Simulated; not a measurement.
# From PBE to G0W0: GeH/GeH (chair multilayer), part 2 of 2

How far does one-shot GW move the PBE gap of GeH/GeH (chair multilayer)?

PBE, then G0W0 on it, plane waves, PAW. Known limits of the many-body steps: finite bands, screening cutoff and k mesh; no spin-orbit coupling in G0W0; screening cutoff under 40 eV in some runs.

So far. Step 3 (The PBE band structure): Over mesh and path the gap is 0.968 eV, direct, at k = Γ. The program's warnings for this run: xc potential rough in thin density.

## Step 4: One-shot GW

G0W0 replaces the xc potential by a self-energy built once from the orbitals of the start. Levels are corrected in the window of bands that the input names, at points of the mesh.

This step: G0W0 on PBE, plane waves, PAW; PAW set soft_1.

Input file input.yaml:

```yaml
crystal:
  lattice:
    - [4.0468565265, 0.0, 0.0]
    - [-2.0234282633, 3.5046805574, 0.0]
    - [0.0, 0.0, 40.6]
  atoms:
    - { symbol: Ge, position: [0.3333333333, 0.6666666667, 0.4493656809] }
    - { symbol: Ge, position: [0.6666666667, 0.3333333333, 0.4312639235] }
    - { symbol: H, position: [0.3333333333, 0.6666666667, 0.4874590013] }
    - { symbol: H, position: [0.6666666667, 0.3333333333, 0.3930794254] }
    - { symbol: Ge, position: [0.3333333333, 0.6666666667, 0.5687360765] }
    - { symbol: Ge, position: [0.6666666667, 0.3333333333, 0.5506343191] }
    - { symbol: H, position: [0.3333333333, 0.6666666667, 0.6069205746] }
    - { symbol: H, position: [0.6666666667, 0.3333333333, 0.5125409987] }
  periodic: [true, true, false]
kpoints:
  mp_grid: { grid: [3, 3, 1] }
hamiltonian:
  xc: pbe
  pseudopotentials: { kind: paw, paw: { folder: soft_1 } }
scf:
  occupations: { method: fixed }
  convergence: { dr2_threshold: 1.0e-10 }
gw:
  n_empty_bands: 462
  ecut_chi: 50.0
  qp_bands: [v2, c2]
  qp_kpoints: band_edges
  screening: { model: contour_deformation }
```

The run is started by

```sh
dft run input.yaml --threads 4 --pin off --max-ram 17510MiB --backend cpu --events-out ev --progress --plain --runs-dir out
```

Numbers of over 12 decimals in the logs are rounded to 6 here.

Output:

```text
[...]
Crystal: 8 atoms, lattice volume = 575.827 Å³
Basis set: ecut = 420 eV, 11295 PW (Γ)
Bands: 38, of which v1, the nominal top of the filled ones, is band 30 counted from 1 (29 counted from 0)
Symmetry: 12 space group operations
[...]
k-points: 3 of 9
[...]
SCF iter   1: F=—  HF=-17242.826510 eV  |F-HF|=—  |Δ(HF+E_count)|=         —  Δρ=2.79e-2  dr2=3.71e0  ethr=3.10e-3  ⟨swp⟩=6.0  Hψ=442  notcnv=0  defer=17
[...]
SCF iter  12: F=-17241.851975 eV  HF=-17241.851975 eV  |F-HF|=4.37e-11  |Δ(HF+E_count)|=  5.09e-11  Δρ=6.08e-8  dr2=2.33e-11  ethr=1.00e-12  ⟨swp⟩=3.0  Hψ=228  notcnv=0
SCF 1 converged in 12 iterations: F = -17241.851975 eV  dr2 = 2.33e-11
[...]
G₀W₀ screening: q 1/3
[... further progress lines ...]
[...]
SCF converged after 12 iterations
Free energy (F): -17241.851975 eV
[...]
Internal energy: -17241.851975 eV  (E = F + TS)
E sigma→0 (E₀):  -17241.851975 eV
Fermi energy:    -4.804688 eV
[...]
--- Band table (eV) ---
  k-point 0: bands = [... 26 lower, -4.8591, -4.8591, -4.8047, -4.8047, -3.8591, -3.5808, -1.0181 (-1.0181°), -0.7486, ... 4 higher]
  k-point 1: bands = [... 26 lower, -7.5250, -7.2968, -6.1045, -6.0402, -2.8822, -2.6067, -0.9986, -0.5542 (-0.5542°), ... 4 higher]
  k-point 2: bands = [... 26 lower, -8.1253, -8.0351, -7.6566, -7.6566, -1.0528, -0.8527, -0.8527, 0.0125, ... 4 higher]
  ° read free of the cell's end (the report's vacuum.weakly_bound_levels)
--- G₀W₀: contour deformation, 7 samples at zero and on the imaginary axis and 1 off it, 9 q-points, 462 empty bands' worth ---
  eigenvalues of the whole cell's RPA ε∞ on this k-mesh (on a slab, of 1 + 4πα/V) = 1.1763, 18.9241, 18.9241; static W/v taken at q = 0 is 0.227437
  bands read: the sum over 492 bands ends inside a degenerate multiplet in 1 slot, whose members it reads at an even weight; the widest, k=2: bands 492 to 493 (counted from 1) at 1/2 each
  gw.qp_kpoints: band_edges: 2 of 3 stored k-points solved, in 1 pass; an edge of the gap read off the rows below is read off those points alone
    valence top: of the k-points left out ik 2 came nearest to being solved in a further pass, in band 29 (counted from 1, as in the quasiparticle table): it holds the edge there only if its correction is more favourable than any solved in that band by at least 2.852 eV; those differ by 0.081 eV
    conduction bottom: of the k-points left out ik 2 came nearest to being solved in a further pass, in band 31 (counted from 1, as in the quasiparticle table): it holds the edge there only if its correction is more favourable than any solved in that band by at least 2.479 eV; those differ by 0.327 eV
    ik  band        ε_KS         Σx   Σc(E_QP)       V_xc       Z   E_QP_lin       E_QP  E_QP is
     0    29     -4.8047   -15.9321     1.8737   -13.9368  0.6965    -4.9271    -4.9263  root
     0    30     -4.8047   -15.9321     1.8737   -13.9368  0.6965    -4.9271    -4.9263  root
     0    31     -3.8591   -10.0336    -3.7506   -14.3184  0.7053    -3.3054    -3.3249  root
     0    32     -3.5808    -9.5280    -3.7879   -13.7540  0.6946    -3.1273    -3.1426  root
     1    29     -6.1045   -15.3670     2.1543   -13.0104  0.6841    -6.3094    -6.3067  root
     1    30     -6.0402   -15.4360     2.1309   -13.1151  0.6865    -6.2323    -6.2302  root
     1    31     -2.8822    -7.3573    -3.8143   -11.3789  0.7089    -2.6721    -2.6750  root
     1    32     -2.6067    -7.6907    -3.9419   -11.8757  0.6954    -2.3591    -2.3637  root
```

Run time: 16 s. Hardware: 4 threads of AMD EPYC 9R45, shared host; peak memory 3 GiB.

This step gave:

```yaml
bands_summed: 492
plane_waves_in_the_screening_matrix: 485
q_points_in_the_mesh: 9
g0w0_gap_over_the_corrected_points: 1.601 eV
k_of_the_valence_top: 0, 0, 0
k_of_the_conduction_bottom: 0, 0, 0
starting_gap_on_the_mesh: 0.9456 eV
z_at_the_valence_top: 0.6965
z_at_the_conduction_bottom: 0.7053
least_direct_g0w0_gap_over_the_corrected_points: 1.601 eV
```

Over 2 of 3 irreducible mesh points the G0W0 gap is 1.601 eV, direct, at k = Γ. The PBE gap of this run on the mesh is 0.946 eV. The two states that bound the G0W0 gap lie that far apart at the start, so the correction of the gap is 1.601 − 0.946 = +0.655 eV. The start of this run differs from the step before in mesh (6×6×1 and 3×3×1).

Labels follow the order of the start: v1 is the top filled band, c1 the lowest empty one; levels that stay degenerate share a row, the window can cut a multiplet, doubted levels are not marked in this list, bands outside the window were not corrected, and the list may be a part of the corrected levels. Levels before and after the correction, in eV, zero at the valence-band top of each column:

```csv
,conduction bottom,valence top
Kohn-Sham,0.95,0.00
G0W0,1.60,0.00
```

```csv
,level,occupation,energy (eV)
Kohn-Sham,Γ v2-v1,2,0.000
Kohn-Sham,Γ c1,0,0.946
Kohn-Sham,Γ c2,0,1.224
G0W0,Γ v2-v1,2,0.000
G0W0,Γ c1,0,1.601
G0W0,Γ c2,0,1.784
```

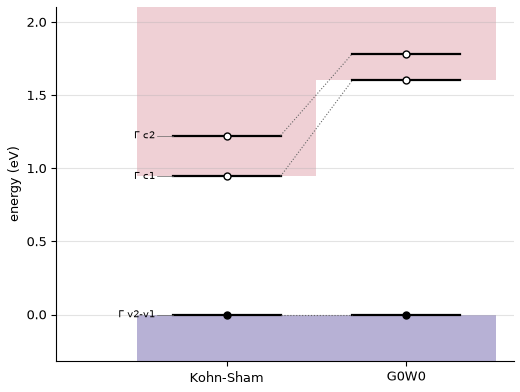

Levels before and after the correction. Shaded: valence and conduction bands. Filled marks are occupied levels, open marks empty ones.

The parts of the quasiparticle energy for the two states that bound the G0W0 gap, in eV on the run's own scale (QP = start + Σx + Σc − Vxc, with Σc at the quasiparticle energy):

| edge | k | band | start | Σx | Σc | Vxc | Z | QP |
| --- | --- | --- | --- | --- | --- | --- | --- | --- |
| valence top | Γ | 29 | −4.805 | −15.932 | 1.874 | −13.937 | 0.697 | −4.926 |
| conduction bottom | Γ | 31 | −3.859 | −10.034 | −3.751 | −14.318 | 0.705 | −3.325 |

## Step 5: Spin-orbit coupling in PBE

This run has two-component orbitals with spin-orbit coupling.

This step: DFT, PBE with spin-orbit coupling, plane waves, PAW; PAW set soft_1.

input.yaml, as its differences from that of step 4:

```diff
@@ -16,14 +16,18 @@
 kpoints:
-  mp_grid: { grid: [3, 3, 1] }
+  mp_grid: { grid: [6, 6, 1] }
+  band_path:
+    path: [[0.0, 0.0, 0.0], [0.5, 0.0, 0.0], [0.3333333333, 0.3333333333, 0.0]]
+    npoints: 1
 hamiltonian:
   xc: pbe
-  pseudopotentials: { kind: paw, paw: { folder: soft_1 } }
+  pseudopotentials: { kind: paw_fr, paw: { folder: soft_1 } }
 scf:
-  occupations: { method: fixed }
-  convergence: { dr2_threshold: 1.0e-10 }
-gw:
-  n_empty_bands: 462
-  ecut_chi: 50.0
-  qp_bands: [v2, c2]
-  qp_kpoints: band_edges
-  screening: { model: contour_deformation }
+  occupations: { method: fermi_dirac, width: 0.02 }
+  n_extra_bands: 12
+magnetization:
+  noncollinear: true
+  spin_orbit: true
+output:
+  eigenvalues: true
+  forces: true
+  stress: true
```

Output:

```text
[...]
non-collinear run that drives no moment, with spin-orbit: no starting moment large enough to seed its density (crystal.atoms[].spin), no starting occupations that ask for one, no magnetisation constraint and no magnetic field, so the semilocal B_xc is pinned to zero
Crystal: 8 atoms, lattice volume = 575.827 Å³
Basis set: ecut = 420 eV, 11295 PW (Γ), exchange–correlation on 60×60×576 points (8 copies of the dense FFT grid, shifted against one another)
Bands: 72, of which v1, the nominal top of the filled ones, is band 60 counted from 1 (59 counted from 0)
Symmetry: 12 space group operations + 12 with time reversal
[...]
k-points: 7 of 36
Projection manifold: j_resolved (fully-relativistic pseudo-atomic orbitals)
[...]
SCF iter   1: F=—  HF=-17243.906280 eV  |F-HF|=—  |Δ(HF+E_count)|=         —  Δρ=2.73e-2  dr2=3.53e0  dr2_m=0.00e0 (ungated)  ethr=3.10e-3  |M|=0.00e0 ∫|m|=0.00e0 μB  |m|>n=0.0e0 m-floor=0.0e0 τ_xc=0.0e0  β_m=0.30  ⟨swp⟩=9.9  Hψ=1370  notcnv=0
[...]
spin=Noncollinear: Resta preconditioning applied to the charge; magnetization (m_x, m_y, m_z) channels mix plain (no charge-response kernel on spin).
SCF iter   2: F=—  HF=-17243.359394 eV  |F-HF|=—  |Δ(HF+E_count)|=   5.47e-1  Δρ=1.79e-2  dr2=1.56e0  dr2_m=0.00e0 (ungated)  ethr=3.10e-3  |M|=0.00e0 ∫|m|=0.00e0 μB  |m|>n=0.0e0 m-floor=0.0e0 τ_xc=0.0e0  β_m=0.59  ⟨swp⟩=2.1  Hψ=316  notcnv=0  defer=40
[...]
site 4: m = (+0.0000, +0.0000, +0.0000) μB, |m| = 0.0000 μB  (R = 0.64 Å)
  site 5: m = (+0.0000, +0.0000, +0.0000) μB, |m| = 0.0000 μB  (R = 0.64 Å)
  site 6: m = (+0.0000, +0.0000, +0.0000) μB, |m| = 0.0000 μB  (R = 0.64 Å)
  site 7: m = (+0.0000, +0.0000, +0.0000) μB, |m| = 0.0000 μB  (R = 0.64 Å)
Free energy (F): -17242.960162 eV
[...]
Internal energy: -17242.960162 eV  (E = F + TS)
E sigma→0 (E₀):  -17242.960162 eV
Fermi energy:    -4.353345 eV
[...]
--- Forces (eV/Å), atoms counted from 1 ---
  atom   1  Ge    -0.00000000     0.00000000    -0.04921043
  atom   2  Ge     0.00000000    -0.00000000    -0.05152372
  atom   3  H      0.00000000    -0.00000000    -0.01015633
  atom   4  H     -0.00000000     0.00000000    -0.01242058
  atom   5  Ge    -0.00000000     0.00000000     0.05152372
  atom   6  Ge     0.00000000    -0.00000000     0.04921043
  atom   7  H      0.00000000    -0.00000000     0.01242058
  atom   8  H     -0.00000000     0.00000000     0.01015633
  max |Σ_I F_I| component: 3.30e-17 eV/Å
--- 2D stress c σ (N/m, compression-positive) ---
        1.014026      -0.000000       0.000000
        0.000000       1.014026       0.000000
        0.000000       0.000000       0.000000
  P = ½ c Tr σ = 1.0140 N/m
--- Band table (eV; the first three rows and the last of 7) ---
  k-point 0: bands = [... 56 lower, -4.8463, -4.8463, -4.7912, -4.7912, -3.9167, -3.9167, -3.6346, -3.6346, ... 8 higher]
  k-point 1: bands = [... 56 lower, -5.4595, -5.4595, -5.3999, -5.3999, -2.5319, -2.5319, -2.3879, -2.3879, ... 8 higher]
  k-point 2: bands = [... 56 lower, -6.1800, -6.1800, -6.1164, -6.1164, -2.9518, -2.9518, -2.6765, -2.6765, ... 8 higher]
  k-point 6: bands = [... 56 lower, -7.7256, -7.7256, -7.6973, -7.6973, -1.1093, -1.1093, -0.9127, -0.9127, ... 8 higher]
  ° read free of the cell's end (the report's vacuum.weakly_bound_levels)
[key lines of the parts left out:]
SCF converged after 9 iterations
Magnetization: |M| = 0.0000 μB,  M = (+0.0000, +0.0000, +0.0000) μB
```

Wall time 11 s (4 threads); peak memory 2.7 GiB.

This step gave:

* gap: 0.8745 eV
* valence top at: Γ
* conduction bottom at: Γ
* least direct gap: 0.8745 eV
* cell height: 40.6 Å
* thickness between outer atoms: 8.682 Å
* ionisation potential (top face): 4.791 eV
* electron affinity (top face): 3.917 eV

Over mesh and listed points the gap is 0.875 eV, direct, at k = Γ. PBE+SOC against PBE: 0.875 − 0.968 = −0.093 eV, with the same mesh, set of files (read in its fully relativistic form for the spin-orbit run) and cutoff, and both edges at the same k points. The spin-orbit run sees mesh and listed points alone, so its gap is an upper bound: the coupling can move an edge off these points, and the change over the zone, its sign included where it is small, is not known.

## Step 6: The runs together

Each gap is the least one over the points named; times are wall times on shared hosts, not benchmarks. A G0W0 time includes the run's own self-consistent start. Runs with listed points see these and the mesh alone, so an edge that moves elsewhere is missed. Rows marked * are further runs, not shown as steps, whose inputs differ from the G0W0 step on the same start in the columns given; solver thresholds can differ too.

| level | mesh | files, cutoff | bands summed, screening | points | gap (eV) | valence top | conduction bottom | least direct gap (eV) | time |
| --- | --- | --- | --- | --- | --- | --- | --- | --- | --- |
| PBE | 6×6×1 | soft_1 PAW, 420 eV | - | mesh and path | 0.968 | Γ | Γ | 0.968 | 2.9 s |
| PBE+SOC | 6×6×1 | soft_1 PAW, 420 eV | - | mesh and listed points | 0.875 | Γ | Γ | 0.875 | 11 s |
| G0W0@PBE* | 3×3×1 | soft_1 PAW, 420 eV | 223, 28 eV | 2 of 3 irreducible mesh points | 1.461 | Γ | Γ | 1.461 | 5.7 s |
| G0W0@PBE | 3×3×1 | soft_1 PAW, 420 eV | 492, 50 eV | 2 of 3 irreducible mesh points | 1.601 | Γ | Γ | 1.601 | 16 s |

## Step 7: Summary of results

| Quantity | Value |
| --- | --- |
| PBE gap over mesh and path | 0.968 eV, direct, at k = Γ |
| G0W0@PBE gap over 2 of 3 irreducible mesh points | 1.601 eV, direct, at k = Γ |
| PBE+SOC gap over mesh and listed points | 0.875 eV |
| GW settings | 3×3×1 mesh, 462 empty bands, screening to 50 eV, PAW set soft_1 files |
| known limits | finite bands, screening cutoff and k mesh; no spin-orbit coupling in G0W0; screening cutoff under 40 eV in some runs |

**Reading.** Over 2 of 3 irreducible mesh points the G0W0 gap is 1.601 eV, direct, at k = Γ. The PBE gap of this run on the mesh is 0.946 eV. The two states that bound the G0W0 gap lie that far apart at the start, so the correction of the gap is 1.601 − 0.946 = +0.655 eV. The valence state moves by −4.926 − (−4.805) = −0.121 eV and the conduction state by −3.325 − (−3.859) = +0.534 eV, on the run's own scale; with 223 bands the edge states move by +0.199 and +0.714 eV, so the split between the edges depends on the bands and cutoff. Both edges that PBE shows over mesh and path lie at k points where levels were corrected. Levels at other points were not corrected, so a lower G0W0 gap elsewhere in the zone is not ruled out. From 223 bands and 28 eV to 492 bands and 50 eV the gap moves by 1.601 − 1.461 = +0.140 eV; bands and screening cutoff rise together, so their parts are not told apart. Two runs can't test a law of convergence, so the limit is not known. PBE+SOC against PBE: 0.875 − 0.968 = −0.093 eV, with the same mesh, set of files (read in its fully relativistic form for the spin-orbit run) and cutoff, and both edges at the same k points. The spin-orbit run sees mesh and listed points alone, so its gap is an upper bound: the coupling can move an edge off these points, and the change over the zone, its sign included where it is small, is not known. What spin-orbit coupling does to the G0W0 levels was not computed, so no sum with the G0W0 gap is formed. The G0W0 runs are scalar-relativistic. No pair of G0W0 runs that differ in the mesh alone is shown (3×3×1 is a supercell whose nearest images lie 12 Å apart), so the error from the mesh is not known here. G0W0 is shown with one set of atomic data (soft_1 PAW), so the error from the files is not known here. A screening cutoff under 40 eV is crude: G0W0@PBE with 223 bands at 28 eV.

[Paths, hosts, dates, memory and timing lines, banners, echoed tables and standing remarks are left out of the program output.]

[Logs are printed without paths, hosts, clocks, repeated set-up lines and the standing remarks that a program may print on its own settings, such as how far it seeks lower states.]

[Runs of the session that timed out or met a known fault of the program may be left out.]

[Cells called generated may have been cut or substituted from an entry of the Crystallography Open Database or the Materials Project.]

[Hosts, paths, dates, database ids (printed as entryN), source tags and the programs' standing remarks are cut or masked in the printed files.]
